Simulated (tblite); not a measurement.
**Geometry relaxation, with input and output: CH$_{8}$SSi$_{2}$**

The run: geometry relaxation of CH$_{8}$SSi$_{2}$. Method and program: GFN2-xTB geometry optimisation, gas phase (tblite 0.8.0).

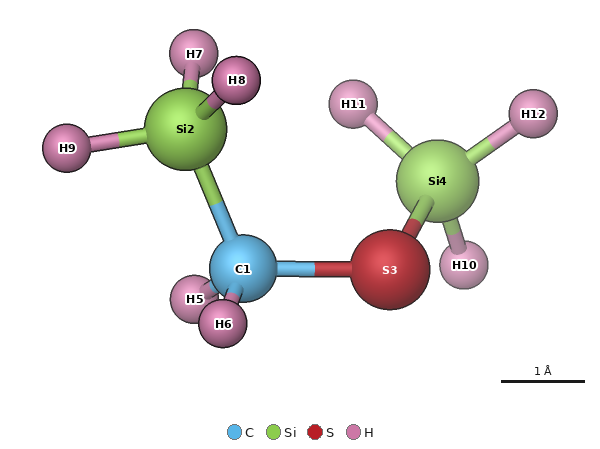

Fig. 1: The input geometry (ball-and-stick view, seen at a tilt; atoms are numbered from 1 in the order of the input).

The input
```
{"job": {"kind": "relax", "xc": "GFN2-xTB", "basis": "xTB"}, "charge": 0, "multiplicity": 1}
C      0.846646    -1.045290     0.164133
Si     1.705698     0.609937     0.292917
S     -0.645948    -1.028678    -0.850867
Si    -2.217773     0.175383    -0.038325
H      0.627489    -1.355300     1.248543
H      1.559325    -1.773284    -0.225768
H      0.909174     1.609375     0.987929
H      2.106871     1.118102    -1.013294
H      2.896529     0.356460     1.132944
H     -3.204335    -0.764264     0.523139
H     -1.756845     1.137915     0.969532
H     -2.767834     0.971630    -1.136825
```

The first line tells a small driver script what to run in tblite; the rest is the geometry in Å.

Command:
```bash
OMP_NUM_THREADS=1 python <driver script> task.json out
```

Log
```
step      E/eV     max force
  0    -351.88219    2.040
  1    -351.96940    0.650
  2    -351.99527    0.535
  3    -352.01054    0.477
  4    -352.03368    0.335
  5    -352.04025    0.296
  6    -352.04765    0.179
  7    -352.05118    0.212
  8    -352.05731    0.287
  9    -352.06399    0.283
 10    -352.07003    0.180
 11    -352.07298    0.140
 12    -352.07464    0.124
 13    -352.07646    0.124
 14    -352.07907    0.143
 15    -352.08220    0.134
 16    -352.08496    0.148
 17    -352.08695    0.135
 18    -352.08854    0.123
 19    -352.09012    0.129
 20    -352.09184    0.116
 21    -352.09378    0.140
 22    -352.09573    0.129
 23    -352.09741    0.106
 24    -352.09877    0.100
 25    -352.09989    0.105
 26    -352.10098    0.114
 27    -352.10230    0.111
 28    -352.10352    0.089
 29    -352.10422    0.053
 30    -352.10458    0.051
 31    -352.10493    0.065
 32    -352.10541    0.072
 33    -352.10598    0.065
 34    -352.10647    0.055
 35    -352.10684    0.057
 36    -352.10723    0.066
 37    -352.10778    0.073
 38    -352.10849    0.072
 39    -352.10919    0.072
 40    -352.10982    0.092
 41    -352.11056    0.099
 42    -352.11175    0.113
 43    -352.11346    0.131
 44    -352.11501    0.093
 45    -352.11584    0.075
 46    -352.11633    0.076
 47    -352.11692    0.069
 48    -352.11797    0.105
 49    -352.11949    0.122
 50    -352.12070    0.152
 51    -352.12193    0.075
 52    -352.12255    0.061
 53    -352.12313    0.055
 54    -352.12362    0.080
 55    -352.12442    0.078
 56    -352.12506    0.062
 57    -352.12557    0.064
 58    -352.12591    0.049
 59    -352.12634    0.090
 60    -352.12692    0.103
 61    -352.12859    0.078
 62    -352.12924    0.064
 63    -352.12966    0.036
 64    -352.12982    0.036
 65    -352.12995    0.036
 66    -352.13013    0.033
 67    -352.13040    0.042
 68    -352.13075    0.052
 69    -352.13110    0.052
 70    -352.13136    0.042
 71    -352.13157    0.036
 72    -352.13175    0.038
 73    -352.13195    0.045
 74    -352.13222    0.057
 75    -352.13255    0.066
 76    -352.13297    0.058
 77    -352.13332    0.050
 78    -352.13357    0.050
 79    -352.13388    0.049
 80    -352.13426    0.063
 81    -352.13482    0.078
 82    -352.13556    0.093
 83    -352.13636    0.086
 84    -352.13712    0.074
 85    -352.13786    0.080
 86    -352.13871    0.089
 87    -352.13961    0.075
 88    -352.14032    0.058
 89    -352.14085    0.066
 90    -352.14139    0.071
 91    -352.14200    0.075
 92    -352.14249    0.049
 93    -352.14255    0.056
 94    -352.14285    0.048
 95    -352.14292    0.031
 96    -352.14305    0.019
 97    -352.14311    0.019
 98    -352.14317    0.021
 99    -352.14324    0.030
100    -352.14334    0.040
101    -352.14347    0.036
102    -352.14356    0.025
103    -352.14362    0.020
104    -352.14366    0.015
105    -352.14370    0.018
106    -352.14374    0.014
107    -352.14377    0.011
108    -352.14378    0.010
109    -352.14380    0.013
110    -352.14383    0.018
111    -352.14387    0.020
112    -352.14391    0.020
113    -352.14394    0.017
114    -352.14395    0.013
115    -352.14398    0.015
116    -352.14401    0.019
117    -352.14407    0.023
118    -352.14418    0.033
119    -352.14432    0.038
120    -352.14450    0.037
121    -352.14472    0.054
122    -352.14504    0.064
123    -352.14525    0.095
124    -352.14589    0.050
125    -352.14623    0.038
126    -352.14647    0.057
127    -352.14657    0.053
128    -352.14673    0.028
129    -352.14684    0.021
130    -352.14693    0.016
131    -352.14699    0.015
132    -352.14701    0.012
133    -352.14703    0.009
134    -352.14705    0.007
```

Trajectory as extended XYZ (Å, eV, eV/Å), 9 of the 28 frames kept, from step=0 to step=134
```
12
Properties=species:S:1:pos:R:3:forces:R:3 step=0 energy=-351.88219
C     0.8466   -1.0453    0.1641    0.0490  -0.2870   2.0190
Si    1.7057    0.6099    0.2929    0.8780   0.7040   0.1500
S    -0.6459   -1.0287   -0.8509   -0.1780  -0.3610  -0.5150
Si   -2.2178    0.1754   -0.0383   -0.1890   0.2330   0.3170
H     0.6275   -1.3553    1.2485   -0.0610   0.0740  -1.4510
H     1.5593   -1.7733   -0.2258   -0.4600  -0.1000  -0.1920
H     0.9092    1.6094    0.9879   -0.2120   0.0640   0.0300
H     2.1069    1.1181   -1.0133   -0.0470  -0.0330  -0.0680
H     2.8965    0.3565    1.1329   -0.1390   0.0210  -0.1490
H    -3.2043   -0.7643    0.5231    0.1930   0.2020  -0.0870
H    -1.7568    1.1379    0.9695    0.0810  -0.2820  -0.0570
H    -2.7678    0.9716   -1.1368    0.0870  -0.2360   0.0010
12
Properties=species:S:1:pos:R:3:forces:R:3 step=15 energy=-352.08220
C     0.8089   -1.0035    0.2187   -0.0590  -0.0900   0.0480
Si    1.7403    0.6564    0.3317   -0.0140  -0.1310  -0.0270
S    -0.6238   -0.9897   -0.9362    0.0230   0.0530   0.0370
Si   -2.1910    0.1640   -0.0287    0.0540  -0.0380   0.0070
H     0.4667   -1.3804    1.1838   -0.0230   0.0930  -0.0720
H     1.4578   -1.7677   -0.2107   -0.0100   0.0440   0.0320
H     0.8961    1.6497    0.9839   -0.0620   0.0780   0.0570
H     2.0916    1.0877   -1.0116    0.0050   0.0360  -0.1140
H     2.9456    0.4178    1.1217    0.0250  -0.0260   0.0610
H    -3.1820   -0.7373    0.5648    0.1010   0.0420  -0.0320
H    -1.6139    1.0226    1.0033   -0.0280  -0.0660  -0.0960
H    -2.7374    0.8925   -1.1665   -0.0130   0.0050   0.0990
12
Properties=species:S:1:pos:R:3:forces:R:3 step=35 energy=-352.10684
C     0.7584   -0.9831    0.2230   -0.0160   0.0220  -0.0260
Si    1.7303    0.6522    0.3219    0.0320   0.0090   0.0010
S    -0.5680   -0.9126   -1.0431   -0.0210   0.0220  -0.0480
Si   -2.1386    0.1395   -0.0437   -0.0140  -0.0070   0.0000
H     0.3048   -1.2732    1.1679    0.0160  -0.0140  -0.0010
H     1.3971   -1.7990   -0.1106    0.0050   0.0100   0.0390
H     0.9060    1.6763    0.9690    0.0150  -0.0150  -0.0100
H     2.0847    1.0740   -1.0288    0.0060  -0.0120  -0.0080
H     2.9182    0.3886    1.1319    0.0270  -0.0050   0.0280
H    -3.0286   -0.8378    0.5768    0.0000   0.0140   0.0060
H    -1.5135    0.9727    0.9752   -0.0440   0.0030   0.0030
H    -2.7918    0.9144   -1.0854   -0.0070  -0.0260   0.0160
12
Properties=species:S:1:pos:R:3:forces:R:3 step=50 energy=-352.12070
C     0.7284   -0.9183    0.2093   -0.0180   0.0160  -0.0150
Si    1.8343    0.6289    0.3254    0.0050   0.0090  -0.0160
S    -0.5177   -0.6756   -1.1238   -0.0690   0.0330   0.1310
Si   -2.1868    0.1157   -0.0332    0.0850  -0.0420  -0.0410
H     0.2029   -1.1314    1.1389    0.0130  -0.0390  -0.0810
H     1.2853   -1.8083   -0.0802   -0.0210   0.0570   0.0220
H     1.0207    1.7004    0.9143    0.0750  -0.0300  -0.0260
H     2.2608    0.9878   -1.0265    0.0070  -0.0100   0.0760
H     2.9777    0.3071    1.1874   -0.0730   0.0200  -0.0280
H    -2.8881   -0.9998    0.5966    0.0000   0.0060   0.0130
H    -1.6792    1.0207    0.9941    0.0010  -0.0100  -0.0420
H    -2.9792    0.7849   -1.0483   -0.0060  -0.0110   0.0060
12
Properties=species:S:1:pos:R:3:forces:R:3 step=70 energy=-352.13136
C     0.6926   -0.8396    0.1652   -0.0080  -0.0110  -0.0040
Si    1.9092    0.6150    0.3427   -0.0040  -0.0230  -0.0240
S    -0.5326   -0.4978   -1.1612    0.0120   0.0100  -0.0040
Si   -2.2398    0.0831   -0.0189   -0.0080   0.0410   0.0020
H     0.1470   -1.0544    1.0806    0.0070  -0.0040   0.0070
H     1.2028   -1.7511   -0.1396    0.0050   0.0100  -0.0100
H     1.1868    1.7833    0.8490   -0.0100  -0.0220   0.0130
H     2.4800    0.9003   -0.9687    0.0090   0.0040  -0.0130
H     2.9445    0.1870    1.2861   -0.0140   0.0210   0.0240
H    -2.7497   -1.0958    0.6732   -0.0020  -0.0210   0.0230
H    -1.8205    1.0828    0.9594    0.0030   0.0030  -0.0200
H    -3.1614    0.5992   -1.0136    0.0100  -0.0070   0.0050
12
Properties=species:S:1:pos:R:3:forces:R:3 step=85 energy=-352.13786
C     0.6994   -0.8725    0.1089   -0.0110  -0.0360  -0.0190
Si    1.8752    0.6071    0.3569   -0.0700  -0.0270  -0.0280
S    -0.5568   -0.5293   -1.1865    0.0390   0.0180   0.0080
Si   -2.2054    0.1135    0.0033    0.0030   0.0070   0.0460
H     0.1704   -1.1432    1.0204    0.0260  -0.0140  -0.0110
H     1.2250   -1.7557   -0.2476    0.0550   0.0080   0.0350
H     1.0760    1.7430    0.8179    0.0030   0.0250   0.0030
H     2.5249    0.9191   -0.9131   -0.0040  -0.0210   0.0330
H     2.8355    0.2190    1.3922    0.0090  -0.0020  -0.0200
H    -2.6717   -1.0142    0.8087    0.0240   0.0150  -0.0180
H    -1.7466    1.1839    0.8837   -0.0170   0.0040  -0.0130
H    -3.1668    0.5412   -0.9909   -0.0570   0.0240  -0.0160
12
Properties=species:S:1:pos:R:3:forces:R:3 step=100 energy=-352.14334
C     0.7110   -0.9116    0.0666    0.0000   0.0010  -0.0080
Si    1.8287    0.5988    0.3796   -0.0200  -0.0240   0.0250
S    -0.5690   -0.5474   -1.1982    0.0050   0.0010  -0.0080
Si   -2.1794    0.1527    0.0160   -0.0200   0.0000   0.0020
H     0.2049   -1.2654    0.9624    0.0080   0.0130  -0.0040
H     1.2823   -1.7428   -0.3419   -0.0020  -0.0020  -0.0010
H     0.9918    1.7299    0.7816    0.0070   0.0040   0.0020
H     2.5593    0.9073   -0.8449   -0.0090   0.0000  -0.0080
H     2.7364    0.2320    1.4690    0.0050   0.0040  -0.0050
H    -2.5677   -0.9323    0.9134    0.0090   0.0030   0.0010
H    -1.7272    1.2996    0.7959    0.0010   0.0110   0.0050
H    -3.2120    0.4913   -0.9454    0.0180  -0.0110  -0.0030
12
Properties=species:S:1:pos:R:3:forces:R:3 step=120 energy=-352.14450
C     0.7090   -0.9200    0.0487    0.0160   0.0040   0.0140
Si    1.8248    0.5829    0.3986   -0.0140   0.0210   0.0160
S    -0.5670   -0.5279   -1.2099   -0.0020   0.0090   0.0050
Si   -2.1709    0.1742    0.0136    0.0020  -0.0360   0.0080
H     0.1989   -1.2939    0.9334    0.0020   0.0110   0.0200
H     1.2841   -1.7421   -0.3724   -0.0070  -0.0060  -0.0250
H     0.9863    1.7053    0.8246    0.0080  -0.0110   0.0040
H     2.5421    0.9221   -0.8271   -0.0020  -0.0090   0.0180
H     2.7370    0.2045    1.4819   -0.0120  -0.0030  -0.0350
H    -2.4761   -0.8820    0.9753   -0.0010   0.0020  -0.0020
H    -1.7708    1.3822    0.7260    0.0210   0.0180  -0.0030
H    -3.2385    0.4066   -0.9386   -0.0120   0.0010  -0.0200
12
Properties=species:S:1:pos:R:3:forces:R:3 step=134 energy=-352.14705
C     0.7149   -0.9503    0.0550    0.0050   0.0010  -0.0020
Si    1.7934    0.5722    0.4335    0.0020   0.0010   0.0020
S    -0.5681   -0.5934   -1.2064    0.0010   0.0020   0.0030
Si   -2.1521    0.2097   -0.0217    0.0020  -0.0020   0.0060
H     0.2150   -1.3476    0.9363    0.0010   0.0030  -0.0060
H     1.3118   -1.7508   -0.3778    0.0000  -0.0020   0.0020
H     0.9560    1.6087    1.0403    0.0010  -0.0030  -0.0030
H     2.3835    1.0501   -0.8126   -0.0040   0.0000   0.0010
H     2.8210    0.1403    1.3826   -0.0010  -0.0010   0.0010
H    -2.4008   -0.7325    1.0657   -0.0010   0.0030   0.0010
H    -1.7630    1.5073    0.5219   -0.0030  -0.0040  -0.0040
H    -3.2525    0.2982   -0.9627   -0.0020   0.0030  -0.0030
```

Key numbers

| quantity | value |
| --- | --- |
| outcome | converged |
| total energy | −352.1470 eV |
| hardware | 1 CPU thread, shared host |
| wall time | 2.3 s |
| peak memory | 0.18 GiB |

Hardware used: one thread of Arm Neoverse V1. The machine was shared with other jobs.
